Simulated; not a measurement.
# CH7GaOSi: two torsions, part 2 of 2

How does the energy of CH7GaOSi change over two coordinates at once? A grid of runs gives the map.

RKS SPW92 (LDA)/def2-SVP.

### Step 5. Grid point (−180°, −120.0°)

input.yaml reads:

```yaml
crystal:
  periodic: [false, false, false]
  atoms:
    - { symbol: C, position_ang: [-1.742377, 1.16147, -0.804085] }
    - { symbol: Ga, position_ang: [-1.791263, -0.589668, 0.257977] }
    - { symbol: Si, position_ang: [1.694728, -1.167158, 0.808087] }
    - { symbol: O, position_ang: [0.394202, -0.274761, 0.191208] }
    - { symbol: H, position_ang: [-1.239384, 1.959695, -0.204525] }
    - { symbol: H, position_ang: [-2.738492, 1.55874, -1.097337] }
    - { symbol: H, position_ang: [-1.159727, 1.020251, -1.747549] }
    - { symbol: H, position_ang: [2.482134, -0.327842, 1.776841] }
    - { symbol: H, position_ang: [1.041696, -2.330034, 1.4876] }
    - { symbol: H, position_ang: [2.592911, -1.611441, -0.313899] }
    - { symbol: H, position_ang: [0.529682, 0.557397, -0.311545] }
basis:
  gaussian: { orbitals: def2-SVP }
hamiltonian:
  xc: lda
output:
  forces: true
```

Started as:

```bash
> dft run input.yaml --threads 1 --pin off --max-ram 2560MiB --backend cpu --events-out ev --progress --plain --runs-dir out
```

Output:

```text
Warning: RAYON_NUM_THREADS=1 ignored (pool sized by the plan → 1); use --threads N
Engine: dft, aarch64-unknown-linux-gnu
Functional definition: SPW92
  exchange = slater_x
  correlation = pw_c
1258 factors; their error is unknown
mean field evaluation 1: about -63288.8087 eV, gradient 8.0e1 eV
mean field evaluation 2: about -63240.5051 eV, gradient 1.6e2 eV
mean field evaluation 4: about -63301.5800 eV, gradient 1.8e1 eV
mean field evaluation 8: about -63302.2775 eV, gradient 3.1e-1 eV
mean field evaluation 16: about -63302.2107 eV, gradient 2.1e-4 eV
mean field -63302.21073503 eV, -2326.3133367328 hartree, gradient 4.0e-5 eV, S^2 0.000000; 0 other end points of the search recorded, 0 dependent functions left out
the calculation of the forces begins
reference -63302.21077219 eV, -2326.3133380984 hartree; 33, 33 occupied and 80, 80 virtual orbitals, 1258 factors
Total energy: -63302.21077219 eV, -2326.3133380984 hartree
Atom 0 at    -1.742377     1.161470    -0.804085 Å, force    -0.000342    -0.000194     0.000915 eV/Å
Atom 1 at    -1.791263    -0.589668     0.257977 Å, force    -0.001029     0.000498     0.001441 eV/Å
Atom 2 at     1.694728    -1.167158     0.808087 Å, force     0.000002    -0.002619     0.000287 eV/Å
Atom 3 at     0.394202    -0.274761     0.191208 Å, force     0.000600     0.001094    -0.001390 eV/Å
Atom 4 at    -1.239384     1.959695    -0.204525 Å, force    -0.000076    -0.000222     0.000148 eV/Å
Atom 5 at    -2.738492     1.558740    -1.097337 Å, force     0.000024    -0.000350    -0.000771 eV/Å
Atom 6 at    -1.159727     1.020251    -1.747549 Å, force     0.000375     0.000626    -0.001761 eV/Å
Atom 7 at     2.482134    -0.327842     1.776841 Å, force     0.000561     0.000940     0.000564 eV/Å
Atom 8 at     1.041696    -2.330034     1.487600 Å, force     0.000134    -0.000221    -0.000211 eV/Å
Atom 9 at     2.592911    -1.611441    -0.313899 Å, force     0.001181    -0.000568    -0.000288 eV/Å
Atom 10 at     0.529682     0.557397    -0.311545 Å, force    -0.001432     0.001015     0.001065 eV/Å
Dipole moment:     0.673179     0.214816    -0.093351 e Å
```

Run time: 2.1 s. Hardware: 1 thread of Arm Neoverse V2, shared host; peak memory 0.14 GiB.

Energy on the map's scale: 0 meV.

### Step 6. The run at (−100°, −63.8°)

input.yaml reads:

```yaml
crystal:
  periodic: [false, false, false]
  atoms:
    - { symbol: C, position_ang: [-2.29154, -0.819931, -0.137295] }
    - { symbol: Ga, position_ang: [-1.126113, -1.190944, 1.506171] }
    - { symbol: Si, position_ang: [1.609963, -0.939397, -0.782684] }
    - { symbol: O, position_ang: [0.394202, -0.274761, 0.191208] }
    - { symbol: H, position_ang: [-2.289566, 0.273473, -0.369886] }
    - { symbol: H, position_ang: [-3.355662, -1.125225, -0.034794] }
    - { symbol: H, position_ang: [-1.883445, -1.362038, -1.025624] }
    - { symbol: H, position_ang: [2.616378, -1.661813, 0.070656] }
    - { symbol: H, position_ang: [0.873202, -1.879646, -1.684673] }
    - { symbol: H, position_ang: [2.300925, 0.148586, -1.558466] }
    - { symbol: H, position_ang: [0.251221, 0.694544, 0.251267] }
basis:
  gaussian: { orbitals: def2-SVP }
hamiltonian:
  xc: lda
output:
  forces: true
```

Started as:

```bash
> dft run input.yaml --threads 1 --pin off --max-ram 2560MiB --backend cpu --events-out ev --progress --plain --runs-dir out
```

Output:

```text
Warning: RAYON_NUM_THREADS=1 ignored (pool sized by the plan → 1); use --threads N
[... 4 set-up lines as earlier in the session ...]
1258 factors; their error is unknown
mean field evaluation 1: about -63288.1701 eV, gradient 8.1e1 eV
mean field evaluation 2: about -63227.6009 eV, gradient 1.6e2 eV
mean field evaluation 4: about -63301.0391 eV, gradient 2.2e1 eV
mean field evaluation 8: about -63302.0010 eV, gradient 6.7e-2 eV
mean field evaluation 16: about -63301.9333 eV, gradient 5.8e-5 eV
mean field -63301.93326236 eV, -2326.3031398002 hartree, gradient 5.8e-5 eV, S^2 0.000000; 0 other end points of the search recorded, 0 dependent functions left out
the calculation of the forces begins
reference -63301.93329978 eV, -2326.3031411755 hartree; 33, 33 occupied and 80, 80 virtual orbitals, 1258 factors
Total energy: -63301.93329978 eV, -2326.3031411755 hartree
Atom 0 at    -2.291540    -0.819931    -0.137295 Å, force    -0.164079    -0.101626     0.186997 eV/Å
Atom 1 at    -1.126113    -1.190944     1.506171 Å, force    -0.315126    -0.154102    -0.106235 eV/Å
Atom 2 at     1.609963    -0.939397    -0.782684 Å, force    -0.101356    -0.039199     0.031101 eV/Å
Atom 3 at     0.394202    -0.274761     0.191208 Å, force     0.371039     0.493486     0.099766 eV/Å
Atom 4 at    -2.289566     0.273473    -0.369886 Å, force     0.064656    -0.046891    -0.044669 eV/Å
Atom 5 at    -3.355662    -1.125225    -0.034794 Å, force    -0.056203     0.000453     0.040865 eV/Å
Atom 6 at    -1.883445    -1.362038    -1.025624 Å, force     0.075706     0.092774     0.053874 eV/Å
Atom 7 at     2.616378    -1.661813     0.070656 Å, force    -0.074679     0.016105    -0.003812 eV/Å
Atom 8 at     0.873202    -1.879646    -1.684673 Å, force     0.131335    -0.111295    -0.121975 eV/Å
Atom 9 at     2.300925     0.148586    -1.558466 Å, force    -0.073394     0.033977     0.013928 eV/Å
Atom 10 at     0.251221     0.694544     0.251267 Å, force     0.142101    -0.183681    -0.149838 eV/Å
Dipole moment:     0.471903     0.407310    -0.468950 e Å
```

Wall time 2.1 s (1 thread of Arm Neoverse V2, shared host); peak memory 0.14 GiB.

On the map this point reads 277 meV.

### Step 7. All points together

306 points were computed. Energies in meV, from the relaxed molecule at the same level; the table lists every other line.

| dihedral H8–Si3–O4–Ga2 (°) ↓, dihedral C1–Ga2–O4–Si3 (°) → | −180 | −140 | −100 | −60 | −20 | 20 | 60 | 100 | 140 |
| --- | --- | --- | --- | --- | --- | --- | --- | --- | --- |
| −30.0 | 50 | 149 | 290 | 231 | 130 | 209 | 258 | 295 | 159 |
| −52.5 | 47 | 147 | 284 | 246 | 96 | 113 | 247 | 285 | 151 |
| −75.0 | 31 | 135 | 270 | 252 | 161 | 80 | 208 | 264 | 130 |
| −97.5 | 10 | 116 | 252 | 227 | 258 | 160 | 182 | 245 | 108 |
| −120.0 | 0 | 102 | 240 | 191 | 271 | 275 | 191 | 241 | 104 |
| −142.5 | 10 | 107 | 244 | 183 | 155 | 256 | 227 | 253 | 118 |
| −165.0 | 31 | 128 | 264 | 210 | 79 | 157 | 251 | 270 | 137 |
| −187.5 | 47 | 149 | 284 | 248 | 116 | 95 | 244 | 285 | 149 |
| −210.0 | 50 | 158 | 295 | 259 | 212 | 133 | 230 | 291 | 150 |

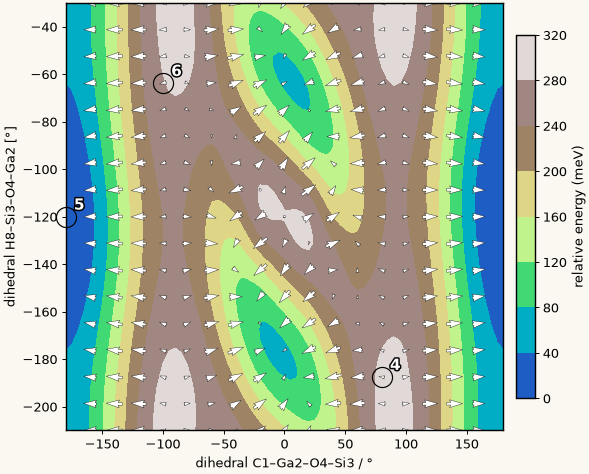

The map; numbers mark the steps of this session that print a point's run. In the figure: filled contours, arrows along the force (downhill), longer where it is stronger. Between grid points the surface is interpolated.

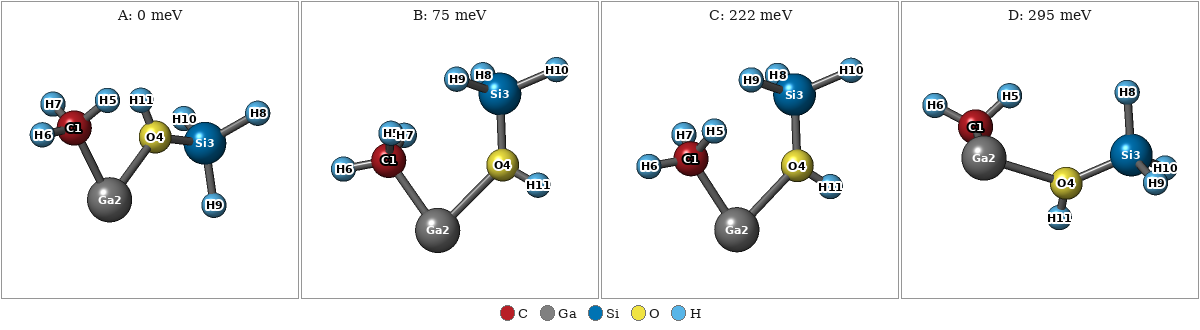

Structures on the grid, at one scale: A at (−180°, −120.0°); B at (0°, −63.8°); C at (0°, −97.5°); D at (100°, −30.0°).

The dipole moment (D) at each point:

```tsv
dihedral H8–Si3–O4–Ga2 (°) ↓, dihedral C1–Ga2–O4–Si3 (°) →	−180	−140	−100	−60	−20	20	60	100	140
−30.0	3.49	3.56	3.65	3.56	3.43	3.27	3.60	3.68	3.59
−52.5	3.57	3.64	3.73	3.61	3.43	3.39	3.62	3.71	3.64
−75.0	3.55	3.65	3.75	3.63	3.32	3.45	3.58	3.67	3.60
−97.5	3.47	3.58	3.69	3.60	3.18	3.39	3.54	3.61	3.52
−120.0	3.42	3.51	3.62	3.55	3.21	3.20	3.55	3.62	3.51
−142.5	3.47	3.52	3.61	3.54	3.39	3.18	3.60	3.69	3.58
−165.0	3.56	3.60	3.67	3.59	3.45	3.33	3.63	3.75	3.66
−187.5	3.57	3.64	3.71	3.62	3.39	3.44	3.61	3.73	3.64
−210.0	3.49	3.58	3.67	3.59	3.27	3.43	3.55	3.65	3.56
```

The largest force on an atom (eV/Å) at each point:

| dihedral H8–Si3–O4–Ga2 (°) ↓, dihedral C1–Ga2–O4–Si3 (°) → | −180 | −140 | −100 | −60 | −20 | 20 | 60 | 100 | 140 |
| --- | --- | --- | --- | --- | --- | --- | --- | --- | --- |
| −30.0 | 0.37 | 0.53 | 0.64 | 0.67 | 0.72 | 0.73 | 0.41 | 0.36 | 0.34 |
| −52.5 | 0.33 | 0.50 | 0.65 | 0.72 | 0.83 | 0.83 | 0.61 | 0.48 | 0.33 |
| −75.0 | 0.27 | 0.41 | 0.58 | 0.62 | 0.81 | 0.80 | 0.70 | 0.56 | 0.38 |
| −97.5 | 0.14 | 0.25 | 0.46 | 0.47 | 0.70 | 0.66 | 0.62 | 0.53 | 0.32 |
| −120.0 | 0.00 | 0.23 | 0.44 | 0.47 | 0.65 | 0.66 | 0.47 | 0.44 | 0.23 |
| −142.5 | 0.14 | 0.32 | 0.53 | 0.62 | 0.66 | 0.70 | 0.47 | 0.46 | 0.25 |
| −165.0 | 0.27 | 0.37 | 0.56 | 0.70 | 0.80 | 0.82 | 0.62 | 0.58 | 0.41 |
| −187.5 | 0.33 | 0.33 | 0.48 | 0.60 | 0.83 | 0.83 | 0.72 | 0.65 | 0.51 |
| −210.0 | 0.37 | 0.34 | 0.36 | 0.41 | 0.73 | 0.72 | 0.67 | 0.64 | 0.53 |

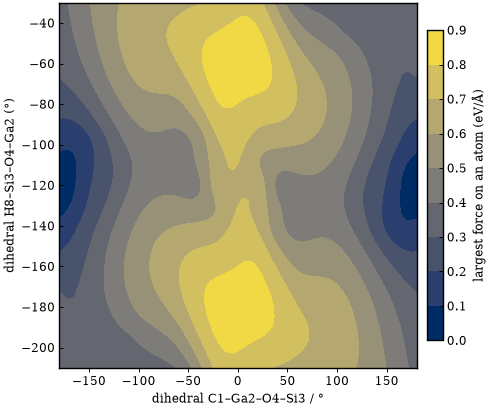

The largest force on an atom over the grid. Drawn: filled contours.

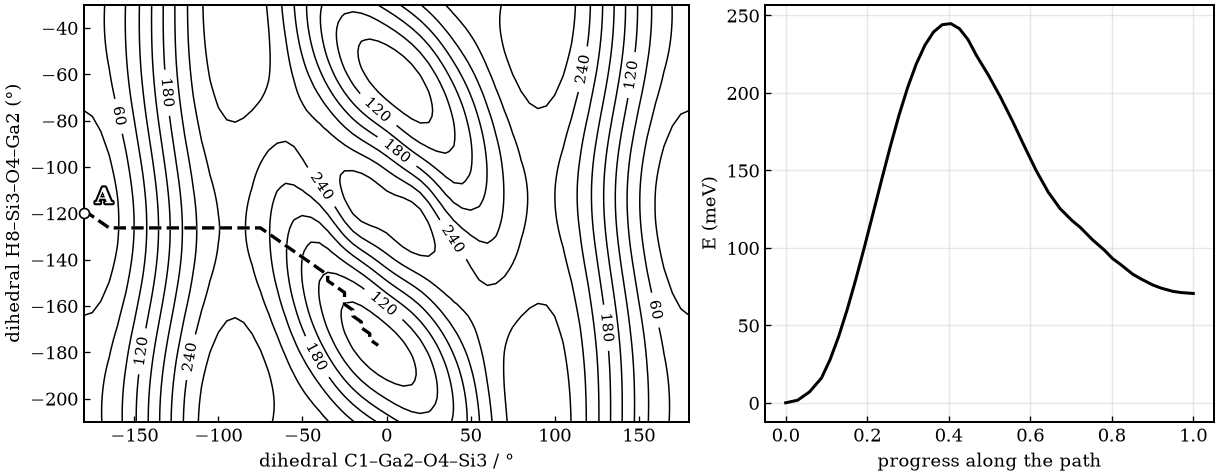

The easiest path on the interpolated surface, from A. The picture shows contour lines labelled in meV, a line along the lowest path, the energy along the path at the right.

### Step 8. Outcome

The summary covers parts 1 to 2.

| quantity | value |
| --- | --- |
| lowest point | (−180°, −120.0°), 0 meV |
| highest computed point | (100°, −30.0°), 295 meV above the lowest |
| dipole moment (D) | 3.04 at (0°, −120.0°) to 3.75 at (−100°, −63.8°); 3.42 at the lowest point |
| largest force on an atom (eV/Å) | 0.00 at (−180°, −120.0°) to 0.84 at (0°, −176.2°); 0.00 at the lowest point |
| time for the whole task | 14 min on 1 thread, shared host |

The lowest computed point is at (−180°, −120.0°), 0 meV from the relaxed molecule at the same level. There is a further well near (0°, −176.2°) (73 meV above the lowest at that grid point). The highest computed point, (100°, −30.0°), lies 295 meV above the lowest. On the interpolated surface the easiest way out of the lowest well to the well at (0°, −176.2°) passes a barrier of about 240 meV. Round the minimum the two coordinates are nearly uncoupled.
